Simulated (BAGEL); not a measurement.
# GeH3F (GeFH3): HF/def2-TZVP (density fitting with qzvpp-jkfit)

What is the vertical ionisation energy of GeH3F (GeFH3) at HF/def2-TZVP (density fitting with qzvpp-jkfit)? 

Program for the calculation: BAGEL 1.2.2.

5 further runs of the same task are left out: 3 that didn't finish, 2 set aside as unsound or not needed.

### Step 1. The structure to begin with

The species is GeH3F (5 atoms), meant as a singlet with charge 0. SMILES: `[H][Ge]([H])([H])[F]`. The shape comes from GFN2-xTB, which is rough for such elements, and wasn't checked as a minimum.

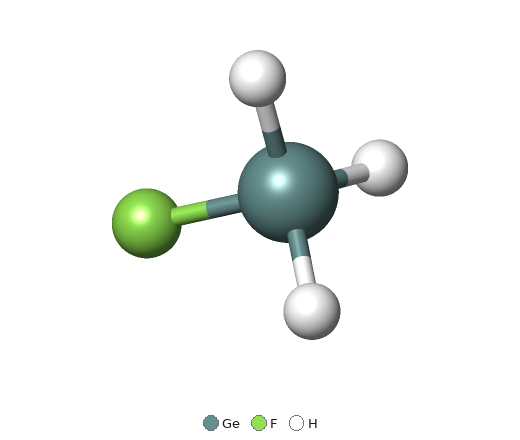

The structure, seen from a chosen angle (germanium teal, fluorine green, hydrogen white).

### Step 2. The energy at HF/def2-TZVP (density fitting with qzvpp-jkfit)

File hf.json:

```json
{ "bagel" : [

{
  "title" : "molecule",
  "basis" : "def2-tzvp.json",
  "df_basis" : "qzvpp-jkfit",
  "angstrom" : true,
  "geometry" : [
    { "atom" : "Ge", "xyz" : [   -0.001260,    0.000720,   -0.139740 ] },
    { "atom" : "F", "xyz" : [    0.010260,   -0.018210,    1.594920 ] },
    { "atom" : "H", "xyz" : [    1.448570,    0.011740,   -0.494610 ] },
    { "atom" : "H", "xyz" : [   -0.731820,    1.260740,   -0.465520 ] },
    { "atom" : "H", "xyz" : [   -0.725750,   -1.254990,   -0.495050 ] }
  ]
},
{ "title" : "hf" },
{ "title" : "print", "file" : "orbitals.molden", "orbitals" : true }

]}
```

The basis set def2-TZVP is read from a file made from the Basis Set Exchange's data (not shown).

Launch:

```
$ BAGEL_NUM_THREADS=1 BAGEL hf.json > hf.out
```

Log:

```text
* using 1 threads per process

  ===============================================================
  ===============================================================

  *** Geometry ***

  { "atom" : "Ge", "xyz" : [     -0.002381,      0.001361,     -0.264070 ] },
  { "atom" : "F", "xyz" : [      0.019389,     -0.034412,      3.013962 ] },
  { "atom" : "H", "xyz" : [      2.737401,      0.022185,     -0.934677 ] },
  { "atom" : "H", "xyz" : [     -1.382939,      2.382453,     -0.879705 ] },
  { "atom" : "H", "xyz" : [     -1.371469,     -2.371587,     -0.935509 ] },

  Number of auxiliary basis functions:      397

  Since a DF basis is specified, we compute 2- and 3-index integrals:
    o Being stored without compression. Storage requirement is 0.030 GB

  Number of basis functions:       97
  Number of electrons      :       44

    * METHOD: MOLECULE                             0.16

  *** RHF ***

  === Nuclear Repulsion ===
   128.1491180005

      * DIIS with orbital gradients will be used.

  === RHF iteration (def2-tzvp.json) ===
      0      -2176.45580160          0.02157628           0.05
      1      -2176.54285990          0.01589487           0.05
      2      -2176.62117295          0.00128668           0.05
      3      -2176.62204663          0.00023404           0.05
      4      -2176.62206922          0.00009179           0.05
      5      -2176.62207272          0.00001487           0.05
      6      -2176.62207288          0.00000401           0.05
      7      -2176.62207290          0.00000098           0.05
      8      -2176.62207290          0.00000037           0.05
      9      -2176.62207290          0.00000014           0.05
     10      -2176.62207290          0.00000003           0.05
     11      -2176.62207290          0.00000001           0.07
     12      -2176.62207290          0.00000000           0.05
    * SCF iteration converged.

    * Permanent dipole moment:
           (    0.007679,    -0.009089,     1.028669) a.u.

    * METHOD: HF                                   0.87

    * METHOD: PRINT                                0.02

  ===============================================================
```

Wall time 1.3 s (1 thread of Arm Neoverse V2, shared host); peak memory 0.11 GiB.

### Step 3. The doublet cation

File input.json:

```json
{ "bagel" : [

{
  "title" : "molecule",
  "basis" : "def2-tzvp.json",
  "df_basis" : "qzvpp-jkfit",
  "angstrom" : "true",
  "geometry" : [
    { "atom" : "Ge", "xyz" : [   -0.001260,    0.000720,   -0.139740 ] },
    { "atom" : "F", "xyz" : [    0.010260,   -0.018210,    1.594920 ] },
    { "atom" : "H", "xyz" : [    1.448570,    0.011740,   -0.494610 ] },
    { "atom" : "H", "xyz" : [   -0.731820,    1.260740,   -0.465520 ] },
    { "atom" : "H", "xyz" : [   -0.725750,   -1.254990,   -0.495050 ] }
  ]
},
{ "title" : "uhf", "charge" : 1, "nopen" : 1 },
{ "title" : "print", "file" : "orbitals.molden", "orbitals" : "true" }

]}
```

The basis set def2-TZVP is read from a file made from the Basis Set Exchange's data (not shown).

Launch:

```
$ BAGEL_NUM_THREADS=1 BAGEL input.json > input.out
```

Log:

```text
* using 1 threads per process

  ===============================================================
  ===============================================================

  *** Geometry ***

  { "atom" : "Ge", "xyz" : [     -0.002381,      0.001361,     -0.264070 ] },
  { "atom" : "F", "xyz" : [      0.019389,     -0.034412,      3.013962 ] },
  { "atom" : "H", "xyz" : [      2.737401,      0.022185,     -0.934677 ] },
  { "atom" : "H", "xyz" : [     -1.382939,      2.382453,     -0.879705 ] },
  { "atom" : "H", "xyz" : [     -1.371469,     -2.371587,     -0.935509 ] },

  Number of auxiliary basis functions:      397

  Since a DF basis is specified, we compute 2- and 3-index integrals:
    o Being stored without compression. Storage requirement is 0.030 GB

  Number of basis functions:       97
  Number of electrons      :       44

    * METHOD: MOLECULE                             0.16

  *** Open-shell HF ***

  === Nuclear Repulsion ===
   128.1491180005

      * DIIS with orbital gradients will be used.

  === UHF iteration (def2-tzvp.json) ===
      0      -2175.94022090          0.04585307           0.10
      1      -2176.00659753          0.04332326           0.10
      2      -2176.06542029          0.03476456           0.10
      3      -2176.16410993          0.00170467           0.10
      4      -2176.16554591          0.00073085           0.10
      5      -2176.16602469          0.00052075           0.10
      6      -2176.16627893          0.00040124           0.11
      7      -2176.16658073          0.00020836           0.10
      8      -2176.16669051          0.00009568           0.10
      9      -2176.16672088          0.00004378           0.10
     10      -2176.16672894          0.00003861           0.10
     11      -2176.16673075          0.00001102           0.10
     12      -2176.16673111          0.00000986           0.10
     13      -2176.16673125          0.00000929           0.10
     14      -2176.16673136          0.00000922           0.10
     15      -2176.16673144          0.00000924           0.10
[... 26 lines of this table left out ...]
     42      -2176.16672646          0.00000005           0.10
     43      -2176.16672646          0.00000003           0.10
     44      -2176.16672646          0.00000002           0.10
     45      -2176.16672646          0.00000002           0.10
     46      -2176.16672646          0.00000001           0.10
     47      -2176.16672646          0.00000001           0.10
     48      -2176.16672646          0.00000001           0.10
     49      -2176.16672646          0.00000001           0.10
    * SCF iteration converged.

    * S^2 (UHF) is 0.8116

    * Permanent dipole moment:
           (   -0.257496,    -0.466894,     1.792852) a.u.

    * METHOD: UHF                                  5.17

    * METHOD: PRINT                                0.02

  ===============================================================
```

It took 5.7 s on 1 thread of Arm Neoverse V2, shared host; peak memory 0.11 GiB.

### Step 4. Outcome

At HF/def2-TZVP (density fitting with qzvpp-jkfit):

| quantity | value |
| --- | --- |
| singlet GeH3F: total energy | -2176.62207 Eh |
| singlet GeH3F: dipole moment | 2.61 D |
| singlet GeH3F: HOMO energy | -13.41 eV |
| singlet GeH3F: LUMO energy | 2.92 eV |
| singlet GeH3F: HOMO–LUMO gap | 16.33 eV |
| doublet cation: total energy | -2176.16673 Eh |
| doublet cation: ⟨S²⟩ | 0.812 |
| vertical ionisation energy (to the doublet cation) | 12.391 eV |

What this shows: Removing an electron at fixed nuclei costs 12.39 eV (286 kcal/mol). The negative HOMO energy of the first species, 13.41 eV, lies 1.01 eV above that difference.
